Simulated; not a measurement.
# Mo₂NCl₂: single-point calculation

- system: Mo₂NCl₂ (slab, 5 atoms in the cell)
- method: DFT, PBE, dispersion d3bj, plane waves, PAW

The run did not end well. Figures and captions count atoms from 1; the log counts them from 0 in places.

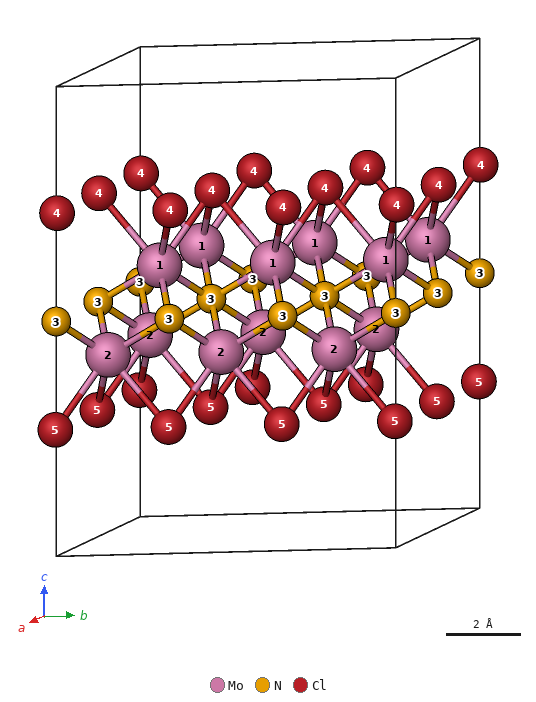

The input geometry (ball-and-stick view of the 2 × 3 repeat of the cell, with the vacuum cut short, seen slightly off an axis; atoms are numbered from 1 in the order of the input).

Input
```yaml
crystal:
  lattice:
    - [3.0542417842, 0.0, 0.0]
    - [-1.5271208921, 2.6990316065, 0.0]
    - [0.0, 0.0, 35.5117031448]
  atoms:
    - { symbol: Mo, position: [0.3325794499, 0.6651588997, 0.5106248515] }
    - { symbol: Mo, position: [0.6674205501, 0.3348411003, 0.4468059949] }
    - { symbol: "N", position: [0.0, 0.0, 0.4787154232] }
    - { symbol: Cl, position: [0.004611329, 0.0092226579, 0.5631866781] }
    - { symbol: Cl, position: [-0.004611329, -0.0092226579, 0.3942441683] }
  periodic: [true, true, false]
kpoints:
  mp_grid: { grid: [15, 15, 1] }
hamiltonian:
  xc: pbe
  dispersion: d3bj
  pseudopotentials: { kind: paw, source: dft }
scf:
  occupations: { method: cold, width: 0.025 }
  n_extra_bands: 32
output:
  forces: true
  eigenvalues: true
  stress: true
```

Run on 2 threads of an Arm (aarch64) CPU, shared host.

Command:
```bash
dft run input.yaml --threads 2 --pin off --max-ram 6144MiB --backend cpu --events-out ev --progress --plain --runs-dir out
```

Output
```
scf.n_extra_bands = 32 over 24 filled bands (N_el = 47.0): the run solves 56 bands
Engine: dft, aarch64-unknown-linux-gnu
Pseudopotentials: kind: paw
Pseudopotential: Mo, paw, valence charge 14, recommended cutoff 500 eV (normal), Mo.paw
Pseudopotential: N, paw, valence charge 5, recommended cutoff 870 eV (normal), N.paw
Pseudopotential: Cl, paw, valence charge 7, recommended cutoff 660 eV (normal), Cl.paw
Functional definition: PBE
  parameter kappa = 0.804
  parameter beta = 0.06672455060314922
  exchange = pbe_x(kappa = kappa, mu = beta*pi^2/3)
  correlation = pbe_c(beta = beta)
Crystal: 5 atoms, lattice volume = 292.741 Å³
Basis set: ecut = 870 eV, 17157 PW (Γ), exchange–correlation on 60×60×720 points (8 copies of the dense FFT grid, shifted against one another)
Bands: 56, of which v1, the nominal top of the filled ones, is band 24 counted from 1 (23 counted from 0)
Symmetry: 4 space group operations
Space group: C2/m (ITA 12), of the structure as read, at distance tolerance 6.6e-5 Å
k-points: 64 of 225
Non-local potential: Mo, projectors of the file, l = 0: 3, l = 1: 3, l = 2: 2, l = 3: 2
Non-local potential: N, projectors of the file, l = 0: 2, l = 1: 2, l = 2: 1, l = 3: 1
Non-local potential: Cl, projectors of the file, l = 0: 2, l = 1: 2, l = 2: 2, l = 3: 1
PAW form: soft (Blöchl's): semilocal exchange-correlation on the pseudo side does not see the compensation charge
PAW one-centre angular grid: Mo, 590 points (default); XC on 64 Gauss nodes
PAW one-centre angular grid: N, 194 points (default); XC on 64 Gauss nodes
PAW one-centre angular grid: Cl, 194 points (default); XC on 64 Gauss nodes
Initial density: superposition of atomic densities (neutral atoms: chi_scale 0, normalization atom)
Initial wavefunctions: pseudopotential atomic-orbital guess
Functional: x = pbe(κ = 0.804, μ = 0.2195149727645171), c = pbe(β = 0.06672455060314922)
SCF iter   1: F=—  HF=-12463.519559 eV  |F-HF|=—  |Δ(HF+E_count)|=         —  Δρ=6.46e-2  dr2=1.68e1  ethr=3.10e-3  ⟨swp⟩=14.5  Hψ=33363  notcnv=0  defer=1002
preconditioner: auto → LDOS  [insulator: Δε(μ)=0.039 eV  Ē_g=16.821 eV  σ=0.025 eV  W_gap=0.74  n_scr=22 (ndim 8)  ℏωp=12.1 eV  f_vac=0.732  D(μ)=1.94/eV (n_scr^D=12)  ε∞_Penn≈1.5  β→1.0]
SCF iter   2: F=—  HF=-12462.331692 eV  |F-HF|=—  |Δ(HF+E_count)|=    1.19e0  S|Δr|=    0.00e0  Δρ=6.97e-2  dr2=1.59e1  ethr=3.10e-3  ⟨swp⟩=5.6  Hψ=8560  notcnv=0  defer=1673
SCF iter   3: F=—  HF=-12459.514627 eV  |F-HF|=—  |Δ(HF+E_count)|=    2.82e0  S|Δr|=    0.00e0  Δρ=9.17e-3  dr2=2.22e-1  ethr=3.10e-3  ⟨swp⟩=4.9  Hψ=7657  notcnv=0  defer=1668
SCF iter   4: F=—  HF=-12459.486920 eV  |F-HF|=—  |Δ(HF+E_count)|=   2.77e-2  S|Δr|=    0.00e0  Δρ=2.37e-3  dr2=1.74e-2  ethr=4.72e-4  ⟨swp⟩=3.7  Hψ=6734  notcnv=0  defer=1663
SCF iter   5: F=—  HF=-12459.482610 eV  |F-HF|=—  |Δ(HF+E_count)|=   4.31e-3  S|Δr|=    0.00e0  Δρ=6.81e-4  dr2=1.03e-3  ethr=3.69e-5  ⟨swp⟩=3.8  Hψ=5374  notcnv=0  defer=1663
SCF iter   6: F=—  HF=-12459.482566 eV  |F-HF|=—  |Δ(HF+E_count)|=   4.34e-5  S|Δr|=    0.00e0  Δρ=1.51e-4  dr2=3.69e-5  ethr=2.20e-6  ⟨swp⟩=3.4  Hψ=4313  notcnv=0  defer=1663
SCF iter   7: F=—  HF=-12459.482853 eV  |F-HF|=—  |Δ(HF+E_count)|=   2.87e-4  S|Δr|=    0.00e0  Δρ=3.76e-5  dr2=3.14e-6  ethr=7.85e-8  ⟨swp⟩=3.9  Hψ=4909  notcnv=0  defer=1663
SCF iter   8: F=—  HF=-12459.482855 eV  |F-HF|=—  |Δ(HF+E_count)|=   1.60e-6  S|Δr|=    0.00e0  Δρ=8.71e-6  dr2=1.36e-7  ethr=6.67e-9  ⟨swp⟩=3.7  Hψ=4415  notcnv=0  defer=1663
```

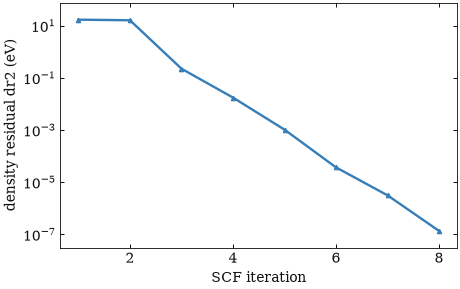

Convergence of the self-consistent field: density residual dr2 against the SCF iteration. The run ended after 8 iterations.

What the run reported

| quantity | value |
| --- | --- |
| outcome | stopped at the time limit |
| wall time | 95 s (CPU time 3.2 min) |
| peak memory | 2.4 GiB |

Settings chosen away from the usual ones: hamiltonian.pseudopotentials set to {"kind": "paw", "source": "dft"}; scf.occupations.method set to cold (from gaussian); scf.occupations.width set to 0.025 (from 0.1); scf.n_extra_bands set to 32; basis.ecutwfc removed. The run was cut off by its time limit, so the output is incomplete.
